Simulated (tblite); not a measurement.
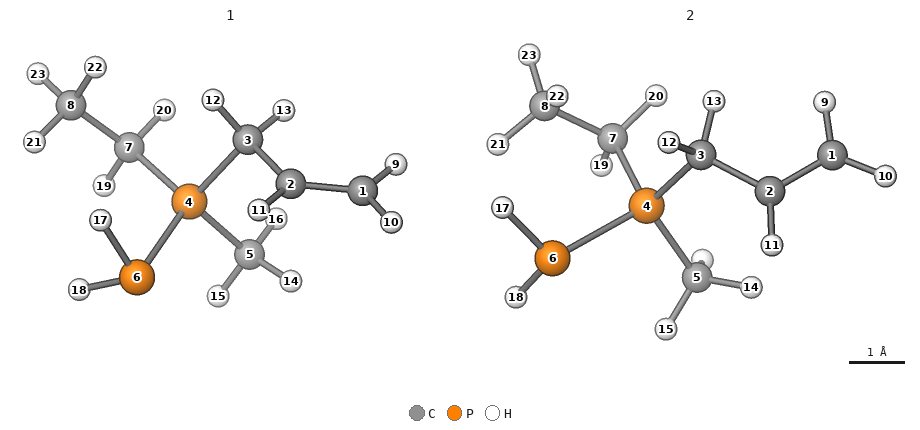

Two geometries of C6H15P2 (charge +1), drawn at one scale. One is the start of a relaxation, the other its converged end. Style: ball-and-stick. Shown at a tilt.

Level of theory: GFN2-xTB geometry optimisation, gas phase in tblite. 

Q: Which of the two is the end point?

A: Structure 1 is the relaxed one. The largest move after the best rigid fit is that of H10, 1.44 Å. Largest moves by element: H 1.44 Å, P 0.95 Å, C 0.82 Å. Near-neighbour distances that change, for instance: P6–H17 1.457 → 1.399 Å, P6–H18 1.454 → 1.399 Å, C2–C3 1.472 → 1.500 Å, C7–H20 1.121 → 1.093 Å. Bond angles that change, for instance: P4–P6–H17 113.3° → 91.7°, H17–P6–H18 111.1° → 93.3°, P4–P6–H18 106.8° → 91.8°. Groups turn about C3–P4 by about 50°, P4–C5 by about 45°. After 201 geometry steps the energy has fallen by 31.0 kcal/mol.

Timing: the GFN2-xTB geometry optimisation behind this (23 atoms in its input) took 1.7 s of wall time on one thread of Arm Neoverse V2, with a peak memory of 0.18 GiB. The host was shared with other jobs, which can slow a run.
